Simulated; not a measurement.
**Ag(111) / 5.0 Å vacuum / Ti(0001): current against voltage**

Aim: the current through Ag(111) / 5.0 Å vacuum / Ti(0001) against voltage, with the density solved under bias.

Program: an electronic-structure code. Level of theory: plane-wave DFT, LDA, PAW files; density and current solved under bias between two reservoirs (Landauer), atoms on ideal sites. Results are calculated unless marked as measured.

### Step 1. Set-up

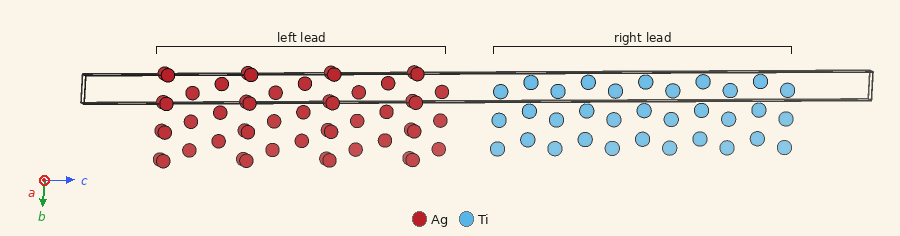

Start, viewed from the side, with the c axis across the page; silver red, titanium blue. 1×3×1 cells are drawn. Some periodic images of atoms are drawn too.

The cell holds 22 atoms: 11 Ag and 11 Ti. Cell: a = 2.889 Å, b = 2.889 Å, c = 67.015 Å, α = 90.0°, β = 90.0°, γ = 120.0°. It derives from Ag and Ti. Regions: left lead, 11 atoms (11 Ag); right lead, 11 atoms (11 Ti). Vacuum lies along c.

### Step 2. Under bias

The density is solved on a 8×8 mesh with one point along the slab's normal, since vacuum closes the cell; the transmission takes a finer 16×16 mesh, because tunnelling weighs small parts of the zone. The current is taken at 300 K, and the energy step of 0.036 eV resolves that Fermi function; the density is filled with the wider smearing of 0.1 eV, which the coarser mesh needs. The outer part of each lead acts as a reservoir. Both signs of the bias are run because the two electrodes differ.

Input file input.yaml:

```yaml
crystal:
  lattice:
    - [2.8893797293, 0.0, 0.0]
    - [-1.4446898646, 2.5022762467, 0.0]
    - [0.0, 0.0, 67.0151404069]
  atoms:
    - { symbol: Ag, position: [0.0, 0.0, 0.1044540078] }
    - { symbol: Ag, position: [0.3333333333, 0.6666666667, 0.1396575253] }
    - { symbol: Ag, position: [0.6666666667, 0.3333333333, 0.1748610429] }
    - { symbol: Ag, position: [0.0, 0.0, 0.2100645604] }
    - { symbol: Ag, position: [0.3333333333, 0.6666666667, 0.2452680779] }
    - { symbol: Ag, position: [0.6666666667, 0.3333333333, 0.2804715955] }
    - { symbol: Ag, position: [0.0, 0.0, 0.315675113] }
    - { symbol: Ag, position: [0.3333333333, 0.6666666667, 0.3508786305] }
    - { symbol: Ag, position: [0.6666666667, 0.3333333333, 0.386082148] }
    - { symbol: Ag, position: [0.0, 0.0, 0.4212856656] }
    - { symbol: Ag, position: [0.3333333333, 0.6666666667, 0.4564891831] }
    - { symbol: Ti, position: [0.3333333333, 0.6666666667, 0.5310991887] }
    - { symbol: Ti, position: [0.6666666667, 0.3333333333, 0.567543869] }
    - { symbol: Ti, position: [0.3333333333, 0.6666666667, 0.6039885494] }
    - { symbol: Ti, position: [0.6666666667, 0.3333333333, 0.6404332297] }
    - { symbol: Ti, position: [0.3333333333, 0.6666666667, 0.6768779101] }
    - { symbol: Ti, position: [0.6666666667, 0.3333333333, 0.7133225904] }
    - { symbol: Ti, position: [0.3333333333, 0.6666666667, 0.7497672708] }
    - { symbol: Ti, position: [0.6666666667, 0.3333333333, 0.7862119511] }
    - { symbol: Ti, position: [0.3333333333, 0.6666666667, 0.8226566315] }
    - { symbol: Ti, position: [0.6666666667, 0.3333333333, 0.8591013118] }
    - { symbol: Ti, position: [0.3333333333, 0.6666666667, 0.8955459922] }
kpoints:
  mp_grid: { grid: [8, 8, 1] }
hamiltonian:
  xc: lda
scf:
  occupations: { method: fermi_dirac, width: 0.1 }
  max_iter: 80
output:
  current_voltage:
    leads: [[4, 5], [15, 17]]
    bias: [0.3, -0.3, 0.6, -0.6]
    kmesh: [16, 16]
    de: 0.036
    electrode_ends: [10, 11]
  write_potential: true
  write_density: true
  volumetric_format: npy
  elf: true
```

Started as:

```
$ dft run input.yaml --threads 4 --pin off --max-ram 15360MiB --backend cpu --events-out ev --progress --plain --runs-dir out
```

Numbers of over 12 decimals in the logs are rounded to 6 here.

The program printed:

```text
Engine: dft, aarch64-unknown-linux-gnu
Pseudopotentials: kind: paw
Pseudopotential: Ag, paw, valence charge 19, recommended cutoff 420 eV (normal), Ag.paw
Pseudopotential: Ti, paw, valence charge 12, recommended cutoff 420 eV (normal), Ti.paw
Functional definition: SPW92
  exchange = slater_x
  correlation = pw_c
Crystal: 22 atoms, lattice volume = 484.521 Å³
Basis set: ecut = 420 eV, 9439 PW (Γ)
Bands: 205, of which v1, the nominal top of the filled ones, is band 171 counted from 1 (170 counted from 0)
Symmetry: 6 space group operations
Space group: P3m1 (ITA 156), of the structure as read, at distance tolerance 7.9e-5 Å
k-points: 10 of 64 (time reversal used)
Non-local potential: Ag, projectors of the file, l = 0: 3, l = 1: 2, l = 2: 2, l = 3: 1
Non-local potential: Ti, projectors of the file, l = 0: 3, l = 1: 2, l = 2: 3, l = 3: 1
PAW form: soft (Blöchl's): semilocal exchange-correlation on the pseudo side does not see the compensation charge
PAW frozen core: Ag, regenerated for the run's functional, and the local potential with it (the file was generated under x = pbe(κ = 0.804, μ = 0.219515), c = pbe(β = 0.066725))
PAW frozen core: Ti, regenerated for the run's functional, and the local potential with it (the file was generated under x = pbe(κ = 0.804, μ = 0.219515), c = pbe(β = 0.066725))
PAW one-centre angular grid: Ag, 590 points (default); XC on 64 Gauss nodes
PAW one-centre angular grid: Ti, 590 points (default); XC on 64 Gauss nodes
Initial density: superposition of atomic densities (neutral atoms: chi_scale 0, normalization atom), corrected by the library's trained network
Initial wavefunctions: pseudopotential atomic-orbital guess
Functional: x = slater, c = lda
SCF iter   1: F=—  HF=-108989.267878 eV  |F-HF|=—  |Δ(HF+E_count)|=         —  Δρ=1.42e-2  dr2=4.63e1  ethr=1.77e-3  ⟨swp⟩=5.5  Hψ=6725  notcnv=0
preconditioner: auto → LDOS  [metal: Δε(μ)=0.024 eV  Ē_g=5.105 eV  σ=0.100 eV  W_gap=0.06  n_scr=120 (ndim 8)  ℏωp=21.7 eV  f_vac=0.191  D(μ)=19.75/eV (n_scr^D=194)  β→1.0]
SCF iter   2: F=—  HF=-108989.187869 eV  |F-HF|=—  |Δ(HF+E_count)|=   8.00e-2  Δρ=1.29e-2  dr2=1.08e0  ethr=1.77e-3  ⟨swp⟩=2.0  Hψ=3482  notcnv=0  defer=7
SCF iter   3: F=—  HF=-108988.982451 eV  |F-HF|=—  |Δ(HF+E_count)|=   2.05e-1  Δρ=1.06e-3  dr2=7.38e-2  ethr=3.16e-4  ⟨swp⟩=2.0  Hψ=3098  notcnv=0  defer=11
SCF iter   4: F=—  HF=-108988.981312 eV  |F-HF|=—  |Δ(HF+E_count)|=   1.14e-3  Δρ=3.71e-4  dr2=6.28e-3  ethr=2.17e-5  ⟨swp⟩=1.7  Hψ=2594  notcnv=0  defer=5
SCF iter   5: F=—  HF=-108988.981525 eV  |F-HF|=—  |Δ(HF+E_count)|=   2.13e-4  Δρ=1.60e-4  dr2=9.17e-4  ethr=1.84e-6  ⟨swp⟩=2.3  Hψ=2858  notcnv=0  defer=5
[...]
bias -0.6 V, iteration  7: dr2 8.49e-7 eV, mean Fermi level 10.6970 eV
bias -0.6 V, iteration  8: dr2 3.11e-7 eV, mean Fermi level 10.6970 eV
bias -0.6 V, iteration  9: dr2 5.52e-9 eV, mean Fermi level 10.6970 eV
transmission: 93 of 930 steps passed
transmission: 186 of 930 steps passed
[...]
transmission: 930 of 930 steps passed
WARN: The output density's exchange-correlation potential varies sharply where the density is thin. Do not read a vacuum level from v_tot or v_xc, or from such a field of the output density. On a cell that repeats whose density bears no net charge and no dipole along the vacuum's axis use v_es (v_loc + v_h of the components); under efield.dipole_correction with no amplitude use v_es + v_field, which holds any externa [...]
SCF converged after 10 iterations
Free energy (F): -108988.981777 eV
Harris-Foulkes:  -108988.981777 eV  (|F-HF|=1.16e-8)
Internal energy: -108988.277997 eV  (E = F + TS)
E sigma→0 (E₀):  -108988.629887 eV
Entropy (-TS):   -0.703779 eV (-31.990 meV/atom)
Fermi energy:    10.695954 eV
--- Per-component energies (eV) ---
  E_band       = -5975.049094
  E_kinetic    = 8785.610734
  E_local      = -755763.290227  (includes V_loc(G=0)·N_el)
  E_nonlocal   = 1087.167561
  E_hartree    = 375128.060334
  E_xc         = -3074.727613
  E_vxc        = -3906.847556  (∫ρ·V_xc dr)
  E_paw        = -52462.131226  (= ΣΔE_a)
  E_vpaw       = -6433.799423  (= ΣTr[D̂ρ^β])
  E_aug_tail   = 0.004014  (compensation charges beyond the density's cutoff)
  E_ewald      = 317299.470089
  E_core_change = 11.558336  (= ΣΔE_core)
  E_smearing   = -0.703779  (= −TS)
  E_closure    = -0.000000  (closes the sum)
  Σ components = -108988.981777   (vs F -108988.981777, Δ=0.00e0)
--- Band table (eV; the first three rows and the last of 10) ---
  k-point 0: bands = [... 167 lower, 10.5763, 10.5910, 10.6763, 10.7080, 10.8528, 10.8594, 10.9981, 11.0073, ... 30 higher]
  k-point 1: bands = [... 167 lower, 10.3977, 10.4829, 10.6137, 10.6934, 10.7506, 10.8893, 10.9656, 10.9845, ... 30 higher]
  k-point 2: bands = [... 167 lower, 10.2216, 10.3759, 10.4669, 10.5254, 10.5284, 10.6744, 10.7073, 10.8706, ... 30 higher]
  k-point 9: bands = [... 167 lower, 10.6519, 10.8005, 10.8009, 10.9019, 10.9085, 10.9601, 10.9723, 10.9774, ... 30 higher]
--- Current–voltage curve ---
  leads      : [4, 5] from 7.00 to 30.59 and [15, 17] from 35.59 to 60.02 Å, reservoirs outside 22.01 and 44.47
  electrodes : end at 30.59 and 35.59 Å
  density    : 264 bands, filled at a thermal energy of 1.000e-1 eV; current at 300 K
  bias (V)   current (A)   every other point   every other energy   edges, levels   drop (V)   electrons moved   misfit (meV)   iterations
        +0      0.0000e0            0.0000e0             0.0000e0        0.0000e0     +0.000            0.00e0           46.2   7
      +0.3     2.5575e-6           2.1976e-6            2.5600e-6      8.4757e-10     +0.271           2.20e-3           49.5   9
      -0.3    -2.7605e-6          -2.3027e-6           -2.7638e-6       1.4509e-9     -0.267          -1.96e-3           45.0   10
      +0.6     5.1826e-6           4.7336e-6            5.1803e-6       8.1364e-8     +0.550           5.46e-3           52.5   9
      -0.6    -6.0667e-6          -6.0247e-6           -6.0778e-6       4.0851e-9     -0.526          -4.43e-3           43.1   9
  At 0 V the conductance is 6.5230e-6 S, 9.0221e13 S/m².
```

Elapsed: 13 min, on 4 threads of Arm Neoverse V1, shared host; peak memory 3.5 GiB; 49 min of CPU time.

In the SCF lines HF is the Harris–Foulkes energy and dr2 the Hartree energy of the density residual, in eV; the loop may stop once dr2 is under the threshold and the program's other checks hold. Hψ counts applications of the Hamiltonian.

Numbers from this step:

```
free energy                               : -108988.9818 eV
energy at zero smearing                   : -108988.6299 eV
Fermi energy                              : 10.70 eV
conductance at 0 V                        : 9.02e13 S/m²
conductance at 0 V per cell               : 0.08419 G₀
current at 0.3 V                          : 2.56e-6 A
voltage drop at 0.3 V                     : 0.2706 V
current at -0.3 V                         : -2.76e-6 A
voltage drop at -0.3 V                    : -0.2671 V
current at 0.6 V                          : 5.18e-6 A
voltage drop at 0.6 V                     : 0.5496 V
current at -0.6 V                         : -6.07e-6 A
voltage drop at -0.6 V                    : -0.5259 V
cell area                                 : 7.230 Å²
I/V at the lowest positive bias, per cell : 0.1100 G₀
```

Cell area 7.230 Å². Current through one cell, I against bias:

| bias (V) | current through one cell, I (μA) |
| --- | --- |
| -0.600 | -6.07 |
| -0.300 | -2.76 |
| 0.000 | 0 |
| 0.300 | 2.56 |
| 0.600 | 5.18 |

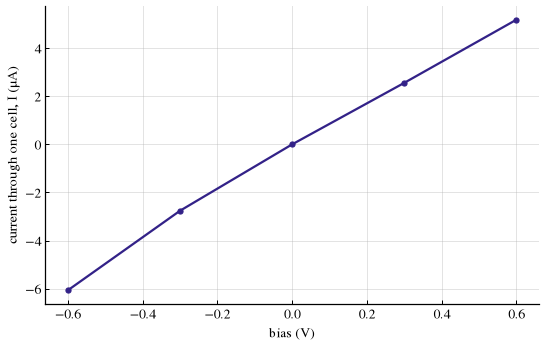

Current through one cell, I against bias.

Curves for up to five of the biases; the window between the two Fermi levels is ±V/2. Transmission per spin, zone mean against energy, zero at the mean Fermi level; read off at these points:

| energy (eV) | 0 V | 0.3 V | -0.3 V | 0.6 V | -0.6 V |
| --- | --- | --- | --- | --- | --- |
| -0.50 | - | - | - | 0.134 | 0.103 |
| -0.40 | - | 0.140 | 0.121 | 0.143 | 0.121 |
| -0.30 | - | 0.145 | 0.132 | 0.118 | 0.140 |
| -0.29 | - | 0.147 | 0.134 | 0.114 | 0.142 |
| -0.25 | 0.157 | 0.142 | 0.152 | 0.109 | 0.142 |
| -0.20 | 0.151 | 0.125 | 0.161 | 0.108 | 0.145 |
| -0.14 | 0.146 | 0.104 | 0.164 | 0.114 | 0.174 |
| -0.10 | 0.131 | 0.101 | 0.148 | 0.128 | 0.170 |
| 0.00 | 0.0756 | 0.100 | 0.129 | 0.109 | 0.166 |
| 0.07 | 0.0729 | 0.128 | 0.0979 | 0.102 | 0.121 |
| 0.10 | 0.0806 | 0.107 | 0.0884 | 0.100 | 0.123 |
| 0.20 | 0.138 | 0.104 | 0.0646 | 0.107 | 0.0906 |
| 0.22 | 0.139 | 0.104 | 0.0664 | 0.113 | 0.0853 |
| 0.30 | - | 0.107 | 0.110 | 0.108 | 0.0553 |
| 0.36 | - | 0.121 | 0.138 | 0.129 | 0.0620 |
| 0.40 | - | 0.124 | 0.0957 | 0.106 | 0.0747 |
| 0.50 | - | - | - | 0.0874 | 0.0989 |

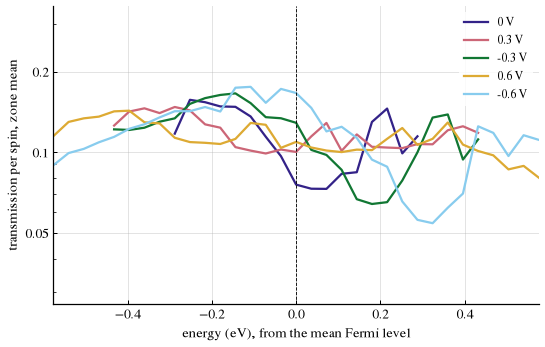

Transmission per spin, zone mean against energy.

Table of open channels of the leads at 0 V, zone mean by energy, zero at the Fermi level:

| energy (eV) | channels left | channels right |
| --- | --- | --- |
| -0.288 | 0.832 | 0.410 |
| -0.252 | 0.832 | 0.492 |
| -0.216 | 0.832 | 0.492 |
| -0.180 | 0.832 | 0.523 |
| -0.144 | 0.832 | 0.570 |
| -0.108 | 0.832 | 0.566 |
| -0.072 | 0.832 | 0.594 |
| -0.036 | 0.809 | 0.641 |
| 0.000 | 0.809 | 0.523 |
| 0.036 | 0.809 | 0.523 |
| 0.072 | 0.809 | 0.711 |
| 0.108 | 0.809 | 0.898 |
| 0.144 | 0.809 | 0.992 |
| 0.180 | 0.809 | 1.20 |
| 0.216 | 0.809 | 1.18 |
| 0.252 | 0.809 | 1.06 |
| 0.288 | 0.809 | 1.13 |

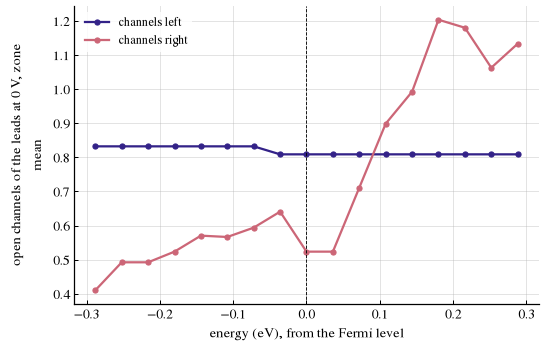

Open channels of the leads at 0 V, zone mean, plotted against energy.

The Hartree potential energy less that at 0 V, planar mean (0.3 V) oscillates, so the rows of the table below give means over windows of 10 Å about each position, cut where the curve ends. Its maxima inside the range that stand out by 2 % of the span (Å: eV): 6.3: 0.155, 28.2: 0.143, 36.4: -0.113, 41.6: -0.129. Its minima: 26.4: 0.134, 35.4: -0.130, 39.4: -0.137, 61.3: -0.151.

Hartree potential energy less that at 0 V, planar mean against z; means over each step:

| z (Å) | 0.3 V (eV) | -0.3 V (eV) | 0.6 V (eV) | -0.6 V (eV) |
| --- | --- | --- | --- | --- |
| 0 | 0.0716 | -0.0675 | 0.142 | -0.128 |
| 10 | 0.150 | -0.148 | 0.302 | -0.294 |
| 20 | 0.139 | -0.136 | 0.285 | -0.271 |
| 30 | 0.0858 | -0.0941 | 0.167 | -0.189 |
| 40 | -0.128 | 0.124 | -0.260 | 0.244 |
| 50 | -0.141 | 0.142 | -0.280 | 0.283 |
| 60 | -0.135 | 0.137 | -0.270 | 0.275 |

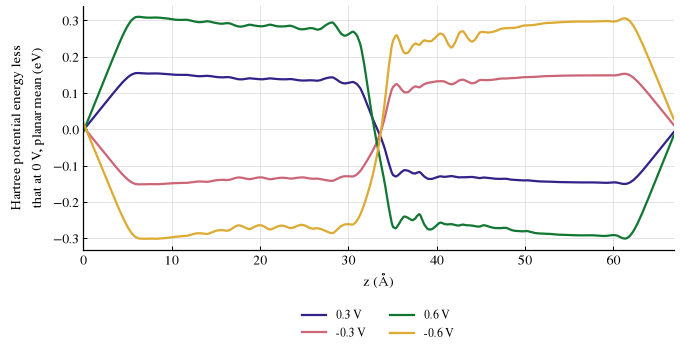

Hartree potential energy less that at 0 V, planar mean, plotted against z.

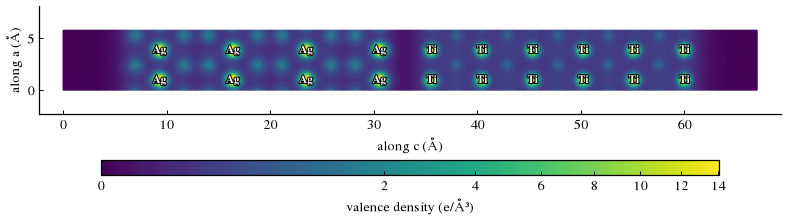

Valence density in the ca plane at fractional y = 0.667, with atoms of Ag and Ti within 0.2 Å of it. It is the smooth field of the valence electrons, not physical close to the nuclei. The colour scale is stretched toward low values.

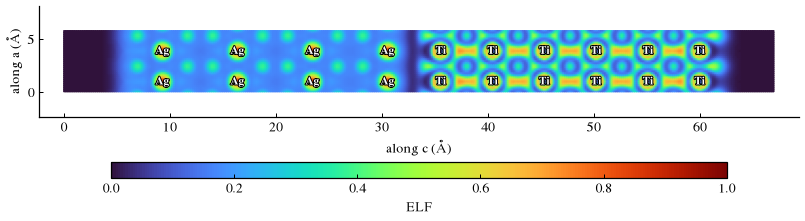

ELF in the ca plane at fractional y = 0.667, with atoms of Ag and Ti within 0.2 Å of it. It is the smooth field of the valence electrons, not physical close to the nuclei.

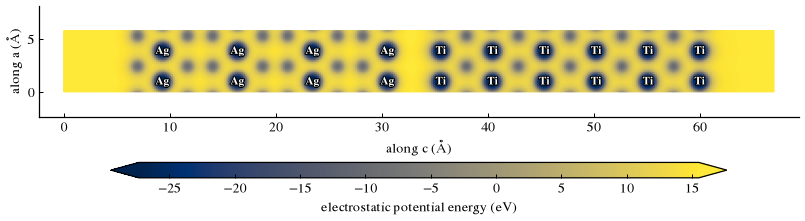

Electrostatic potential energy in the ca plane at fractional y = 0.667, with atoms of Ag and Ti within 0.2 Å of it. With pseudopotentials it is smooth inside the atoms' cores, unlike the true potential.

The biased cycles converged, and the potential of a lead differs from one period to the next by at most 52 meV, more than the few hundredths of an eV wanted.

By hand: at 0.6 V the transmission averages 0.110 per spin between −V/2 and V/2, so I ≈ G0 T V = 7.748×10⁻⁵ S × 0.110 × 0.6 V = 5.1e-6 A, against 5.2e-6 A from the program's sum.

### Step 3. Differences of the sweep

This step: plane-wave DFT, LDA, PAW files; density and current solved under bias between two reservoirs (Landauer), differences of the sweep.

The dI/dV by differences by bias:

| bias (V) | dI/dV by differences (G0 a cell) |
| --- | --- |
| -0.450 | 0.142 |
| -0.150 | 0.119 |
| 0.150 | 0.110 |
| 0.450 | 0.113 |

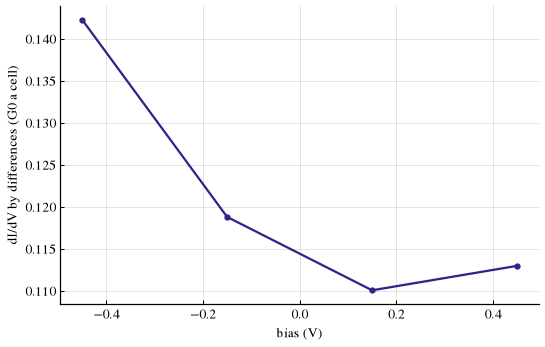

dI/dV by differences, plotted against bias.

Rectification, by row:

| \|V\| (V) | I(+V) / \|I(-V)\| |
| --- | --- |
| 0.3 | 0.9265 |
| 0.6 | 0.8543 |

### Step 4. What came out

```json
{"conductance at 0 V": "9.0e13 S/m²", "current density at -0.6 V": "-8.39e13 A/m²", "current density at -0.3 V": "-3.82e13 A/m²", "current density at 0.3 V": "3.54e13 A/m²", "current density at 0.6 V": "7.17e13 A/m²", "voltage drop at 0.6 V": "0.550 V"}
```

**Reading.** The junction passes 7.2e13 A/m² at 0.6 V and has a conductance of 9.0e13 S/m² at 0 V. With 0.084 G0 per surface cell the junction lies between tunnelling and contact. 91.6 % of the bias falls between the cuts in the two leads at 0.6 V, the rest at the reservoirs. From 0.3 to 0.6 V in size, I/V changes by a factor of 1.0 on the positive branch (near linear) and 1.1 on the negative one (near linear). The conductance at 0 V is 0.77 times I/V at 0.3 V: the 0 V transmission averaged over the window of ±0.15 eV, 0.098, gives about that, though the curve under bias need not be the same point by point. At ±0.6 V the current is 1.2 times larger when the upper lead has the higher Fermi level, and the half mesh gives the same sense (1.3). The leads' potential fails to repeat by up to 52 meV, more than the few hundredths of an eV wanted. On every other k-point the current differs by up to 17 % (at -0.3 V), so the mesh isn't converged. Ti(0001) is compressed by 2.1 % in plane to fit Ag(111), at its own atomic volume.

[Logs are printed without paths, hosts, clocks, repeated set-up lines and the standing remarks that a program may print on its own settings, such as how far it seeks lower states.]

[Hosts, paths, dates, database ids (printed as entryN), source tags and the programs' standing remarks are cut or masked in the printed files.]
